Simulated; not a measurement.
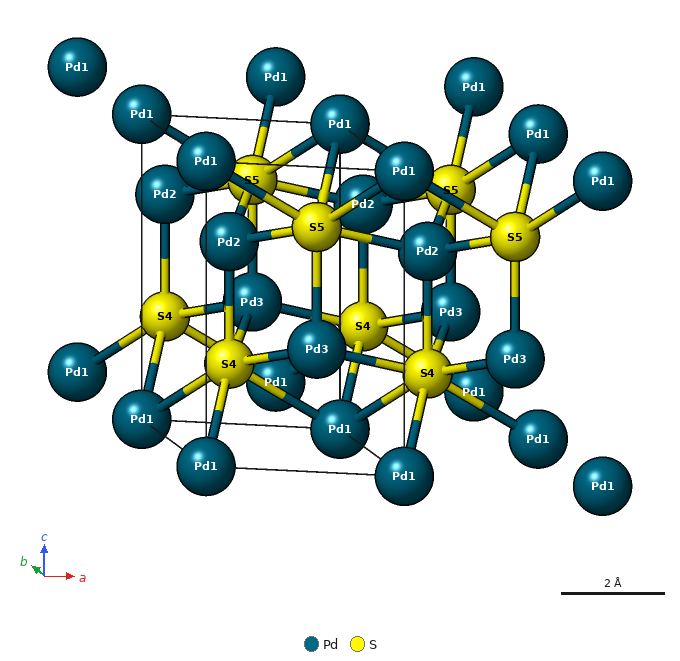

*The structure as given in the input (ball-and-stick view of the cell of the calculation, repeated 2 × 2 × 1, seen slightly off an axis; atoms are numbered from 1 in the order of the input).*

Near neighbours in the crystal (not all of them lie inside the picture): Pd has 6 S at 2.73 Å; Pd has 4 S at 2.38 to 2.46 Å; S has 7 Pd at 2.38 to 2.73 Å.

Pd₃S₂: single-point calculation

The run: single-point calculation of Pd₃S₂ (P-3m1, 5 atoms in the cell). Method and program: DFT PBE, scalar-relativistic, plane waves, PAW, spin-polarised.

The structure was built on a prototype by a generator; it need not be a known phase. It belongs to a series of runs on one base structure; here: A-type sesquioxide type (P-3m1, No. 164). Figures and captions count atoms from 1; the log counts them from 0 in places.

**Input file**
```yaml
crystal:
  lattice:
    - [3.9485753842, 0.0, 0.0]
    - [-1.9742876921, 3.4195665915, 0.0]
    - [0.0, 0.0, 6.1433419049]
  atoms:
    - { symbol: Pd, position: [0.0, 0.0, 0.0], spin: 1.0 }
    - { symbol: Pd, position: [0.3333333333, 0.6666666667, 0.645], spin: 1.0 }
    - { symbol: Pd, position: [0.6666666667, 0.3333333333, 0.355], spin: 1.0 }
    - { symbol: S, position: [0.3333333333, 0.6666666667, 0.245] }
    - { symbol: S, position: [0.6666666667, 0.3333333333, 0.755] }
basis:
  ecutwfc: 420
kpoints:
  mp_grid: { grid: [6, 6, 4] }
hamiltonian:
  xc: pbe
scf:
  occupations: { method: gaussian, width: 0.1 }
  lower_state_search: "off"
output:
  forces: true
  stress: true
  eigenvalues: true
  populations: true
magnetization:
  spin_polarized: true
```

Machine: 1 thread of Arm Neoverse V1, 112 GiB of memory available, shared host.

Launch command:
```bash
dft run input.yaml --threads 1 --pin off --max-ram 2560MiB --backend cpu --events-out ev --progress --plain --runs-dir out
```

**The program's output**
```
Engine: dft, aarch64-unknown-linux-gnu
Pseudopotentials: kind: paw
Pseudopotential: Pd, paw, valence charge 18, recommended cutoff 420 eV (normal), Pd.paw
Pseudopotential: S, paw, valence charge 6, recommended cutoff 420 eV (normal), S.paw
Functional definition: PBE
  parameter kappa = 0.804
  parameter beta = 0.06672455060314922
  exchange = pbe_x(kappa = kappa, mu = beta*pi^2/3)
  correlation = pbe_c(beta = beta)
Crystal: 5 atoms, lattice volume = 82.950 Å³
Basis set: ecut = 420 eV, 1641 PW (Γ), exchange–correlation on 54×54×90 points (8 copies of the dense FFT grid, shifted against one another)
Bands: 42, of which v1, the nominal top of the filled ones, is band 33 counted from 1 (32 counted from 0)
Symmetry: 12 space group operations
Space group: P-3m1 (ITA 164), of the structure as read, at distance tolerance 4.4e-5 Å
Magnetic group: BNS 164.85 (UNI 1315), of the structure as read, at distance tolerance 4.4e-5 Å
k-points: 24 of 144
Non-local potential: Pd, projectors of the file, l = 0: 2, l = 1: 2, l = 2: 2, l = 3: 1
Non-local potential: S, projectors of the file, l = 0: 2, l = 1: 2, l = 2: 2
PAW form: soft (Blöchl's): semilocal exchange-correlation on the pseudo side does not see the compensation charge
PAW one-centre angular grid: Pd, 590 points (default); XC on 64 Gauss nodes
PAW one-centre angular grid: S, 110 points (default); XC on 64 Gauss nodes
Initial density: superposition of atomic densities (chi_scale 0.1, normalization cell)
Starting moments: Σ|m| = 3 μB on 3 of 5 sites
Initial wavefunctions: pseudopotential atomic-orbital guess
Functional: x = pbe(κ = 0.804, μ = 0.2195149727645171), c = pbe(β = 0.06672455060314922)
SCF iter   1: F=—  HF=-22727.363084 eV  |F-HF|=—  |Δ(HF+E_count)|=         —  Δρ=9.95e-2 (↑9.95e-2 ↓4.94e-2)  dr2=2.59e1  dr2_m=7.55e-1  M=1.339 μB ∫|m|=1.377 μB  β_m=0.30  ethr=3.10e-3  ⟨swp⟩=6.8  Hψ=7970  notcnv=0  defer=4
preconditioner: auto → Kerker (q_TF=auto, 2.626 Å⁻¹)  [metal: Δε(μ)=0.013 eV  Ē_g=8.667 eV  σ=0.100 eV  W_gap=0.07  n_scr=22 (ndim 8)  ℏωp=26.4 eV  f_vac=0.020  D(μ)=7.75/eV (n_scr^D=98)]
spin=Collinear: Kerker preconditioning applied to the charge; magnetization (m = ρ↑ − ρ↓) channel mixes plain (no charge-response kernel on spin).
SCF iter   2: F=—  HF=-22723.459668 eV  |F-HF|=—  |Δ(HF+E_count)|=    3.90e0  Δρ=5.56e-2 (↑5.56e-2 ↓2.48e-2)  dr2=4.80e0  dr2_m=6.28e-1  M=0.947 μB ∫|m|=0.973 μB  β_m=0.30  ethr=3.10e-3  ⟨swp⟩=3.0  Hψ=4327  notcnv=0  defer=130
SCF iter   3: F=—  HF=-22722.630756 eV  |F-HF|=—  |Δ(HF+E_count)|=   8.29e-1  Δρ=2.96e-2 (↑2.96e-2 ↓2.89e-2)  dr2=6.47e-1  dr2_m=4.85e-1  M=0.614 μB ∫|m|=0.645 μB  β_m=0.30  ethr=3.10e-3  ⟨swp⟩=2.1  Hψ=3246  notcnv=0  defer=137
SCF iter   4: F=—  HF=-22722.612638 eV  |F-HF|=—  |Δ(HF+E_count)|=   1.81e-2  Δρ=2.40e-2 (↑2.01e-2 ↓2.40e-2)  dr2=1.71e-1  dr2_m=2.94e-1  M=0.508 μB ∫|m|=0.532 μB  β_m=0.30  ethr=9.80e-4  ⟨swp⟩=1.9  Hψ=2179  notcnv=0  defer=132
SCF iter   5: F=—  HF=-22722.627836 eV  |F-HF|=—  |Δ(HF+E_count)|=   1.52e-2  Δρ=1.58e-2 (↑1.54e-2 ↓1.58e-2)  dr2=4.12e-2  dr2_m=1.78e-1  M=0.422 μB ∫|m|=0.443 μB  β_m=0.30  ethr=2.59e-4  ⟨swp⟩=2.0  Hψ=3633  notcnv=0  defer=132
SCF iter   6: F=—  HF=-22722.648236 eV  |F-HF|=—  |Δ(HF+E_count)|=   2.04e-2  Δρ=1.20e-2 (↑1.20e-2 ↓1.20e-2)  dr2=6.74e-3  dr2_m=1.08e-1  M=0.351 μB ∫|m|=0.370 μB  β_m=0.30  ethr=6.25e-5  ⟨swp⟩=1.7  Hψ=2308  notcnv=0  defer=129
SCF iter   7: F=—  HF=-22722.662446 eV  |F-HF|=—  |Δ(HF+E_count)|=   1.42e-2  Δρ=9.51e-3 (↑9.51e-3 ↓9.13e-3)  dr2=4.45e-3  dr2_m=6.55e-2  M=0.295 μB ∫|m|=0.312 μB  β_m=0.30  ethr=1.02e-5  ⟨swp⟩=2.1  Hψ=3041  notcnv=0  defer=129
Mixer restart at iter 7: flushing history
spin-set hold released at iteration 7 (site moments contracting): the magnetisation degrees of freedom join the quasi-Newton model from the next iteration; the mixer history was flushed
SCF iter   8: F=—  HF=-22722.670727 eV  |F-HF|=—  |Δ(HF+E_count)|=   8.28e-3  Δρ=7.40e-3 (↑7.40e-3 ↓7.26e-3)  dr2=3.35e-4  dr2_m=4.08e-2  M=0.245 μB ∫|m|=0.260 μB  β_m=0.65  ethr=6.75e-6  ⟨swp⟩=1.9  Hψ=2133  notcnv=0  defer=129
SCF iter   9: F=—  HF=-22722.688959 eV  |F-HF|=—  |Δ(HF+E_count)|=   1.82e-2  Δρ=3.26e-3 (↑3.19e-3 ↓3.26e-3)  dr2=4.38e-2  dr2_m=1.69e-3  M=0.077 μB ∫|m|=0.083 μB  β_m=0.52  ethr=5.07e-7  ⟨swp⟩=3.0  Hψ=3994  notcnv=0  defer=129
SCF iter  10: F=—  HF=-22722.685782 eV  |F-HF|=—  |Δ(HF+E_count)|=   3.18e-3  Δρ=5.24e-4 (↑5.24e-4 ↓4.84e-4)  dr2=1.74e-5  dr2_m=1.91e-4  M=0.032 μB ∫|m|=0.037 μB  β_m=0.76  ethr=5.07e-7  ⟨swp⟩=2.9  Hψ=3725  notcnv=0  defer=129
SCF iter  11: F=—  HF=-22722.685999 eV  |F-HF|=—  |Δ(HF+E_count)|=   2.17e-4  Δρ=2.28e-4 (↑2.28e-4 ↓2.27e-4)  dr2=1.13e-5  dr2_m=3.71e-5  M=0.015 μB ∫|m|=0.017 μB  β_m=0.88  ethr=2.64e-8  ⟨swp⟩=2.4  Hψ=3572  notcnv=0  defer=129
SCF iter  12: F=—  HF=-22722.686013 eV  |F-HF|=—  |Δ(HF+E_count)|=   1.38e-5  Δρ=6.16e-5 (↑6.07e-5 ↓6.16e-5)  dr2=1.08e-5  dr2_m=6.12e-7  M=0.002 μB ∫|m|=0.002 μB  β_m=0.77  ethr=1.71e-8  ⟨swp⟩=2.4  Hψ=3504  notcnv=0  defer=129
SCF iter  13: F=—  HF=-22722.686012 eV  |F-HF|=—  |Δ(HF+E_count)|=   1.08e-6  Δρ=1.63e-5 (↑1.63e-5 ↓1.62e-5)  dr2=3.57e-7  dr2_m=1.59e-7  M=0.001 μB ∫|m|=0.001 μB  β_m=0.88  ethr=1.64e-8  ⟨swp⟩=2.3  Hψ=2878  notcnv=0  defer=129
iter 14 did not close the SCF: its close was put off for a magnetic moment that had not settled (scf_convergence_deferred on its scf_iter line)
SCF iter  14: F=-22722.686012 eV  HF=-22722.686012 eV  |F-HF|=1.86e-8  |Δ(HF+E_count)|=   4.47e-7  Δρ=3.18e-6 (↑3.15e-6 ↓3.18e-6)  dr2=6.70e-8  dr2_m=1.89e-9  M=-0.000 μB ∫|m|=0.000 μB  β_m=0.94  ethr=1.52e-10  ⟨swp⟩=10.3  Hψ=8770  notcnv=0
iter 15 did not close the SCF: its close was put off for a magnetic moment that had not settled (scf_convergence_deferred on its scf_iter line)
SCF iter  15: F=-22722.686012 eV  HF=-22722.686012 eV  |F-HF|=3.45e-8  |Δ(HF+E_count)|=   3.80e-8  Δρ=2.65e-6 (↑2.50e-6 ↓2.65e-6)  dr2=4.60e-8  dr2_m=3.35e-10  M=-0.000 μB ∫|m|=0.000 μB  β_m=0.97  ethr=1.02e-10  ⟨swp⟩=2.0  Hψ=5874  notcnv=0
iter 16 did not close the SCF: its close was put off for a magnetic moment that had not settled (scf_convergence_deferred on its scf_iter line)
SCF iter  16: F=-22722.686012 eV  HF=-22722.686012 eV  |F-HF|=1.38e-10  |Δ(HF+E_count)|=   1.35e-9  Δρ=4.29e-7 (↑3.81e-7 ↓4.29e-7)  dr2=4.22e-10  dr2_m=7.25e-11  M=0.000 μB ∫|m|=0.000 μB  β_m=0.99  ethr=6.98e-11  ⟨swp⟩=2.0  Hψ=5428  notcnv=0
SCF iter  17: F=-22722.686012 eV  HF=-22722.686012 eV  |F-HF|=8.37e-11  |Δ(HF+E_count)|=  7.28e-11  Δρ=1.37e-7 (↑1.37e-7 ↓1.05e-7)  dr2=1.14e-10  dr2_m=1.78e-12  M=-0.000 μB ∫|m|=0.000 μB  ethr=1.00e-12  ⟨swp⟩=1.0  Hψ=5038  notcnv=0
WARN: the starting moments were not kept: the SCF closed with an absolute magnetisation of 1.7e-6 μB, where they sum to 3 μB in size (3 sites). That is at most 0.1 of that sum. Measured as dr2_m measures the in/out step, that magnetisation stands 2.6e-13 eV from none, at or under the dr2_threshold of 1.0e-7 eV: it is no larger than a step whose dr2_m would equal this threshold. The system may hold no moment; this SCF shows only that its start led to no more than that. To try another start: raise the starting moments (crystal.atoms[].spin, magnetization.per_species, magnetization.initial_magnetization, or on a non-collinear deck that types none of these the spinor_matrix: blocks that start its atoms; where the total moment is fixed, keep their sum and leave initial_magnetization as it is; typed ones take the place of any that the run laid by itself, positive ones on a crystal's lanthanoids without a Hubbard term where scf.initial_density.shell_occupations: [] is typed) or, if the notice of its spin-set hold's release reads "site moments contracting" or "site moments show no strong build", lengthen the hold (scf.mixing.spin_hold: { on: { confirm: 4 } }). Each may lead to a state that holds a moment. A second SCF, from the converged charge density, with the starting moments and any scf.initial_density.shell_occupations laid on it anew, would have followed, and was not run: the deck does not ask for one (magnetization.retry_lost_moments is false, the default). To let it run, set magnetization.retry_lost_moments: true and run the deck again, where that key's refused combinations let it; where memory then withholds it, that run's warning says so.
SCF 1 converged in 17 iterations: F = -22722.686012 eV  dr2 = 1.14e-10
  greatest PAW one-centre occupation: 1.000 electrons in one spin orbital (limit 2), on the Pd atom at site 0 (counted from 0), in its partial waves of l = 0
```

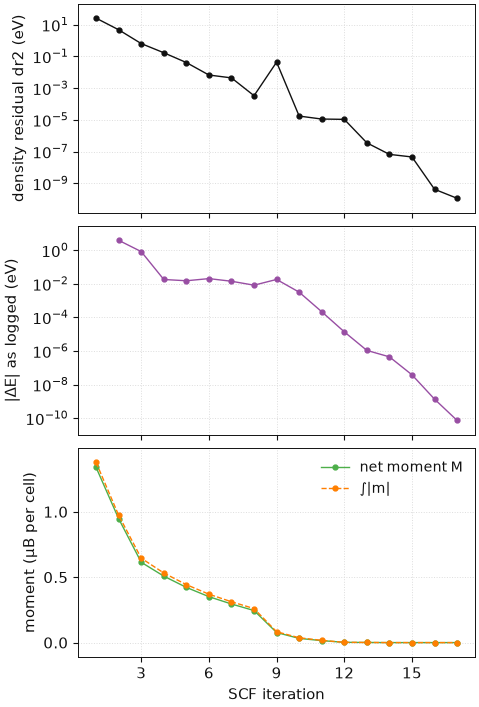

*Convergence of the self-consistent field: density residual dr2, size of the energy change and magnetic moment against the SCF iteration.*

The residual comes down, with one marked jump up, by a factor of about 150, at step 9. The net moment goes from 1.3 to 0.0 μB per cell, and ∫|m| falls to zero.

```
SCF converged after 17 iterations
Magnetization: -0.0000 μB (33.0000 up, 33.0000 down)
Absolute magnetization: 0.0000 μB (∫|ρ↑−ρ↓|, with the PAW one-centre terms)
Spin contamination: 0.0000 ħ² per cell (⟨S²⟩ above its minimum at these occupations)
Per-site moments (μB) at R_I (Å): [(9.571865688120903e-8, 1.1268474005613398), (-1.6226256362232766e-7, 0.9808261531946666), (-1.6226256363339864e-7, 0.9808261531946666), (1.9451215844652115e-7, 0.9808261531946666), (1.9451215843238775e-7, 0.9808261531946666)]
Free energy (F): -22722.686012 eV
Harris-Foulkes:  -22722.686012 eV  (|F-HF|=8.37e-11)
Internal energy: -22722.663506 eV  (E = F + TS)
E sigma→0 (E₀):  -22722.674759 eV
Entropy (-TS):   -0.022506 eV (-4.501 meV/atom)
Fermi energy:    14.323421 eV
--- Per-component energies (eV) ---
  E_band       = -652.857518
  E_kinetic    = 1757.122336
  E_local      = -7225.585787  (includes V_loc(G=0)·N_el)
  E_nonlocal   = 713.950002
  E_hartree    = 2956.077179
  E_xc         = -698.732090
  E_vxc        = -807.976243  (∫ρ·V_xc dr)
  E_paw        = -12454.533924  (= ΣΔE_a)
  E_vpaw       = -1002.522487  (= ΣTr[D̂ρ^β])
  E_aug_tail   = 0.000637  (compensation charges beyond the density's cutoff)
  E_ewald      = -7770.961859
  E_smearing   = -0.022506  (= −TS)
  E_closure    = 0.000000  (closes the sum)
  Σ components = -22722.686012   (vs F -22722.686012, Δ=0.00e0)
--- Forces (eV/Å), atoms counted from 1 ---
  atom   1  Pd    -0.00000000    -0.00000000     0.00000000
  atom   2  Pd     0.00000000     0.00000000     0.02947294
  atom   3  Pd     0.00000000    -0.00000000    -0.02947294
  atom   4  S     -0.00000000     0.00000000    -0.62164225
  atom   5  S      0.00000000    -0.00000000     0.62164225
  max |Σ_I F_I| component: 2.31e-18 eV/Å
--- Stress (GPa, compression-positive) ---
        4.811177       0.000000      -0.000000
        0.000000       4.811177      -0.000000
       -0.000000       0.000000      -0.764630
  P = ⅓ Tr σ = 2.9526 GPa (29.526 kbar)
--- Band table (eV; the first three rows and the last of 48) ---
  k-point 0 ↑: bands = ["-70.4929", "-70.4787", "-69.5565", "-36.3276", "-36.2671", "-36.2526", "-36.2526", "-36.2037", "-36.2037", "-35.3788", "-35.3788", "-35.2193", "-0.5925", "0.2234", "7.7167", "8.2666", "8.2666", "8.2933", "8.2933", "9.0896", "10.1586", "10.1586", "11.3887", "12.0371", "12.0371", "12.0913", "12.0913", "12.3777", "12.3777", "12.5337", "14.6972", "14.8897", "14.9146", "14.9146", "15.5200", "15.5200", "16.8534", "20.7515", "20.7515", "21.1999", "22.1793", "22.1793"]
  k-point 1 ↑: bands = ["-70.4929", "-70.4787", "-69.5565", "-36.3277", "-36.2669", "-36.2527", "-36.2527", "-36.2036", "-36.2036", "-35.3788", "-35.3788", "-35.2194", "-0.4789", "0.0985", "7.5070", "8.0238", "8.0238", "8.5491", "8.5491", "9.3262", "10.3394", "10.3394", "11.4234", "11.5314", "11.5314", "11.9429", "11.9429", "12.3655", "12.8382", "12.8382", "14.3836", "14.9004", "14.9004", "15.6749", "15.6749", "16.0013", "16.8413", "20.1570", "20.1570", "20.4889", "22.0625", "22.2060"]
  k-point 2 ↑: bands = ["-70.4929", "-70.4787", "-69.5565", "-36.3279", "-36.2667", "-36.2527", "-36.2527", "-36.2036", "-36.2036", "-35.3788", "-35.3788", "-35.2194", "-0.2015", "-0.1904", "7.3547", "7.9219", "7.9219", "8.6652", "8.6652", "9.4689", "10.6178", "10.6178", "11.1706", "11.1706", "11.5940", "11.7567", "11.7567", "12.0851", "13.0965", "13.0965", "14.5476", "14.8848", "14.8848", "15.8495", "15.8495", "16.4535", "17.3065", "19.5280", "19.6626", "19.6626", "21.1649", "22.1650"]
  k-point 23 ↓: bands = ["-70.4856", "-70.4856", "-69.5564", "-36.3145", "-36.3145", "-36.2645", "-36.2145", "-36.2145", "-36.1980", "-35.3813", "-35.3813", "-35.2189", "0.3169", "0.3169", "7.8618", "7.8618", "8.0301", "8.9250", "8.9250", "9.1700", "10.2760", "10.3887", "10.9459", "10.9459", "11.0833", "11.8458", "11.8458", "12.3965", "12.3965", "12.5460", "13.2540", "13.2540", "13.7936", "14.6025", "14.6025", "18.7891", "19.0007", "19.0007", "20.7921", "21.0887", "21.0887", "22.9547"]
--- Löwdin populations: 5 sites ---
  site symbol       q [e]    m [muB]
     0     Pd     17.2955     0.0000
     1     Pd     17.1888    -0.0000
     2     Pd     17.1888    -0.0000
     3      S      6.7788     0.0000
     4      S      6.7788     0.0000
  spilling = 0.011657 (of n_electrons = 66.000000)
```

**File populations.tsv**
```
# site	symbol	l	j	q_up	q_dn
# orbitals = lowdin
# n_electrons = 66.000000
# spilling = 0.011657
0	Pd	0_4S	-	0.999611	0.999611
0	Pd	1_4P	-	2.999413	2.999413
0	Pd	2_4D	-	4.648717	4.648717
1	Pd	0_4S	-	0.999236	0.999236
1	Pd	1_4P	-	2.998265	2.998265
1	Pd	2_4D	-	4.596884	4.596884
2	Pd	0_4S	-	0.999236	0.999236
2	Pd	1_4P	-	2.998265	2.998265
2	Pd	2_4D	-	4.596884	4.596884
3	S	0_3S	-	0.982489	0.982489
3	S	1_3P	-	2.406908	2.406908
4	S	0_3S	-	0.982489	0.982489
4	S	1_3P	-	2.406908	2.406908
```

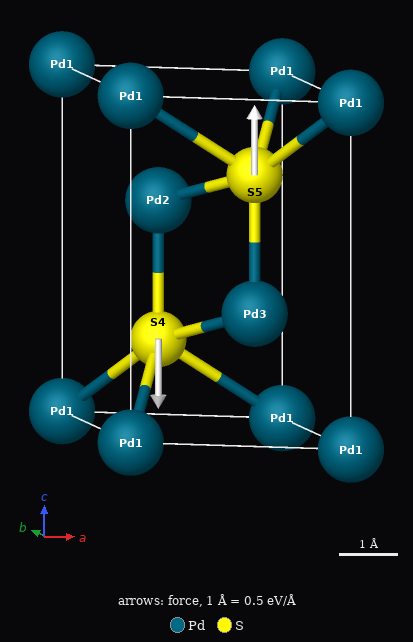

*Forces on the atoms as white arrows (ball-and-stick view of the cell of the calculation, seen slightly off an axis; atoms are numbered from 1 in the order of the input); the smallest are left out.*

The largest act on S4, S5 (0.62 eV/Å). The geometry is not a stationary point of this energy.

**Summary**

```csv
quantity,value
outcome,converged
space group (tolerance 0.01 Å),P-3m1 (164)
electrons treated,66
free energy,−22722.6860 eV
Fermi energy,14.323 eV
gap on the k-point mesh,none (metallic)
net moment of the cell,0.00 μB
integrated absolute moment,0.00 μB
pressure,2.95 GPa
largest force (length of the vector),0.622 eV/Å
wall time,22 s
peak memory,0.41 GiB
```

**Notes**

Warnings of the run: some starting moments were not kept.
